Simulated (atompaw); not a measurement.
**Pseudopotential generation for Cl: PAW (atompaw), PBE**

Do these settings give a usable potential? It is generated, then checked for scattering, ghosts and hardness.

Program: atompaw 4.2.0.5. Reference atom: PBE, scalar-relativistic, spherical and spin-unpolarised. All values are calculated.

## 1. The design

Typed settings, in words:

| Property | Result |
| --- | --- |
| element | chlorine (Cl, Z = 17) |
| type | PAW |
| frozen core | [Ne] |
| valence charge | 7 |
| reference configuration | 3s2 3p5 |
| partial waves | 3s (bound): rc 1.35 bohr; 3s channel at -0.85 Ry: rc 1.35 bohr; 3p (bound): rc 1.20 bohr; 3p channel at 0.05 Ry: rc 1.35 bohr; 3d channel at 0.05 Ry: rc 1.10 bohr; 3d channel at 1.95 Ry: rc 1.10 bohr |
| local potential | bessel scheme, radius 1.30 bohr |
| core correction | smooth core density matched at 1.30 bohr |
| augmentation charge | besselshape compensation charge, radius 1.10 bohr; PAW radius 1.35 bohr; waves and projectors: custom polynom2 7 10 vanderbiltortho |

The nodes and maxima of the atom's own shells, from an earlier all-electron run, set the scale for the radii.

All-electron outer shells of the reference configuration (PBE, scalar-relativistic, ld1.x):

| shell | level (eV) | outermost node (bohr) | outermost maximum (bohr) |
| --- | --- | --- | --- |
| 2s | -252.70 | 0.12 | 0.36 |
| 2p | -191.63 | – | 0.30 |
| 3s | -20.69 | 0.55 | 1.29 |
| 3p | -8.59 | 0.53 | 1.43 |

## 2. Generating the potential

Cl.input reads:

```
Cl 17
GGA-PBE scalarrelativistic loggrid 1500 logderivrange -4 5 226
3 3 0 0 0 0
3 1 5
0 0 0
c
c
v
c
v
2
1.35 1.10 1.30 1.30
y
-0.85
n
y
0.05
n
y
0.05
y
1.95
n
custom polynom2 7 10 vanderbiltortho besselshape
bessel
1.35
1.35
1.20
1.35
1.10
1.10
PWSCFOUT
UPFDX 0.0125d0 UPFXMIN -7.d0 UPFZMESH 17.d0
END
```

Command:

```bash
$ atompaw < Cl.input > Cl.log
```

Output in the file Cl (summary file):

```text
 Completed calculations for Cl (AE)

 Exchange-correlation type: GGA, Perdew-Burke-Ernzerhof

 Radial integration grid is logarithmic 
 r0 =   4.7245608E-04 h =   8.0317534E-03   n =      1500 rmax =   8.0000000E+01

 Scalar relativistic calculation

 AEatom converged in  30 iterations
   nz     =  17.00
   delta  =       4.600840740859E-17

 All Electron Orbital energies:         
  n  l      occupancy      energy
  1  0      2.0000000E+00 -2.0221738E+02
  2  0      2.0000000E+00 -1.8572892E+01
  3  0      2.0000000E+00 -1.5208346E+00
  2  1      6.0000000E+00 -1.4084503E+01
  3  1      5.0000000E+00 -6.3173377E-01

 Total energy
   Total                    :     -922.86664882936452

 ---
 Completed calculations for Cl (SC)

 Exchange-correlation type: GGA, Perdew-Burke-Ernzerhof

 Radial integration grid is logarithmic 
 r0 =   4.7245608E-04 h =   8.0317534E-03   n =      1500 rmax =   8.0000000E+01

 Scalar relativistic calculation

 SCatom converged in   1 iterations
   nz     =  17.00
   delta  =       3.841433747573E-17

 Valence Electron Orbital energies:         
  n  l      occupancy      energy
   3  0      2.0000000E+00 -1.5208346E+00
   3  1      5.0000000E+00 -6.3173377E-01

 Total energy
   Total                    :     -922.86664883139144
   Valence                  :      -79.19778849909132

 PAW parameters: 
       lmax =            2
         rc =    1.3519559918365625     
        irc =          992
   rc_shape =    1.1059236616428076     
    rc_vloc =    1.3091970412564662     
    rc_core =    1.3091970412564662     
   Vloc: truncated form - Vps(r)=A.sin(qr)/r for r<rc
   Projector type: improved polynomial pseudization + Vanderbilt ortho.
   Bessel compensation charge shape zeroed at   1.1059E+00

 Number of basis functions     6
 No.   n  nodes  l      Energy         Cp coeff         Occ
  1    3    2    0   -0.1520835E+01  0.1649172E+04  0.2000000E+01
  2  999    3    0   -0.8500000E+00  0.9420054E+03  0.0000000E+00
  3    3    1    1   -0.6317338E+00 -0.7742294E+03  0.5000000E+01
  4  999    2    1    0.5000000E-01 -0.3530156E+03  0.0000000E+00
  5  999    0    2    0.5000000E-01  0.1082376E+04  0.0000000E+00
  6  999    1    2    0.1950000E+01  0.4963852E+03  0.0000000E+00

 Eigenvalues of overlap operator (in the basis of projectors):
    1        3.42799551E-01
    2        3.99589311E-01
    3        1.75585928E+00
    4        1.10150804E+03
    5        2.95212629E+04
    6        1.27927073E+07

 Orbital leakage outside PAW augmentation regions
   orb  is_core?  %out_of_sphere
   1 0    T          -0.00
   2 0    T           0.07
   3 0    F          57.97
   2 1    T           0.11
   3 1    F          70.71

 Summary of PAW energies
   Total valence energy     :    -79.19780536658601
   Smooth energy            :     57.55897980063833
   One center               :   -136.75678516722434
   Smooth kinetic           :     10.99752010144133
   Vloc energy              :      4.79290698129298
   Smooth exch-corr         :     -6.30800242049983
   One-center xc            :    -49.83579483505339

  Detected negative values for pseudo core + nhat
    which may cause trouble 
  Please try reducing rc_core and or adjusting compensation charge shape
```

It took 0.75 s on 1 thread of Intel Xeon 6975P-C, shared host.

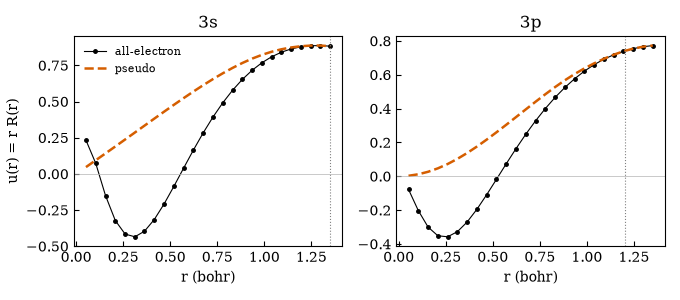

All-electron and pseudo partial waves (3s, 3p), with the matching radii dotted. The curves join 26 sampled radii.

## 3. Does it scatter like the atom?

Taken from the files of the generation run. The phase is arctan(r·u′/u) with u = r·R, unwrapped, with energies in Ry. A pole is an energy at which the radial function vanishes at the test radius. The pseudo phase is shifted by a multiple of π to meet the all-electron one at the reference energy. Levels narrower than the energy grid can be missing from the poles. The last column is the largest difference on the grid between −1 and +1 Ry.

| channel | radius (bohr) | reference (Ry) | poles AE | poles PS | window around the reference with phases within 0.05 rad (Ry) | largest difference near zero (rad) |
| --- | --- | --- | --- | --- | --- | --- |
| s | 1.35 | -1.52 | none | none | the whole range | 0.000 |
| p | 1.35 | -0.63 | none | none | the whole range | 0.000 |
| d | 1.35 | 0.05 | none | none | the whole range | 0.000 |

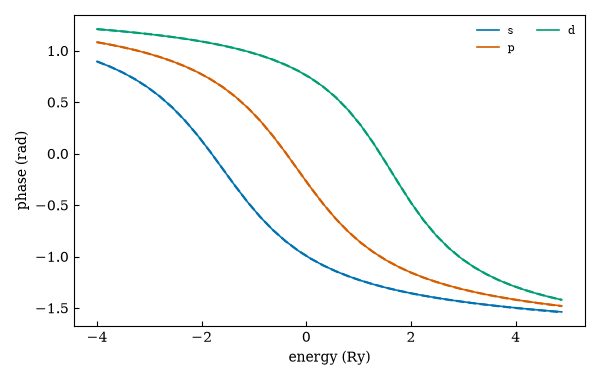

All-electron (solid) and pseudo (dashed) phases against energy.

## 4. Cutoff and ghost test in a Bessel basis

A separate test, outside the generator: the pseudo-atom's Hamiltonian at the reference potential is diagonalised in spherical Bessel functions j_l(qr) that vanish at 20 bohr, with q² up to the cutoff.

All-electron valence levels (Ry): 3s -1.5208, 3p -0.6317. The lowest levels of each channel (Ry) by cutoff; the last column sums, over occupied levels, occupation times the distance from the level at 400 Ry. A positive value at high cutoff is not a bound level.

```tsv
cutoff (Ry)	s #1	p #1	d #1	f #1	Σ f·Δε (mRy)
8	-1.5065	-0.5710	0.0745	0.1188	332.2
10	-1.5075	-0.6042	0.0745	0.1188	164.4
12	-1.5103	-0.6209	0.0744	0.1188	75.3
15	-1.5139	-0.6298	0.0744	0.1188	23.3
18	-1.5183	-0.6313	0.0743	0.1188	7.4
21	-1.5199	-0.6316	0.0743	0.1188	2.8
25	-1.5205	-0.6316	0.0743	0.1188	1.3
30	-1.5207	-0.6316	0.0743	0.1188	0.8
35	-1.5207	-0.6316	0.0743	0.1188	0.7
40	-1.5208	-0.6316	0.0743	0.1188	0.6
400	-1.5209	-0.6317	0.0743	0.1188	0.0
```

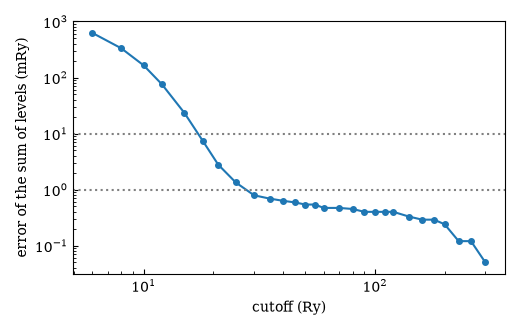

Occupation-weighted error of the valence levels against the cutoff; the dotted lines mark 10 and 1 mRy.

The sum stays within 10 mRy from 18 Ry and within 1 mRy from 30 Ry. The sum leaves out empty levels, which can need more. Ghost test: no level below the all-electron spectrum of its channel (s, p, d, f tested).

## 5. Results

```
                                                quantity             value
               cutoffs for 10 and 1 mRy, occupied levels   18 Ry and 30 Ry
                                            bound ghosts        none found
largest phase difference near zero energy, channels read         0.000 rad
         lowest eigenvalue of the overlap (Bessel basis)         0.229 (p)
        share of valence orbitals outside the PAW sphere  3s 58 %, 3p 71 %
                                                UPF file       not written
```

What this shows: It counts as soft on the atom, with 18 Ry needed at the looser tolerance. The Bessel-basis test finds no level below the valence levels. Near zero energy the phases of the channels with partial waves agree within 0.001 rad. The pseudo core plus compensation charge is negative at some radii, so no UPF file was written. All of this concerns the isolated atom, not yet a solid.
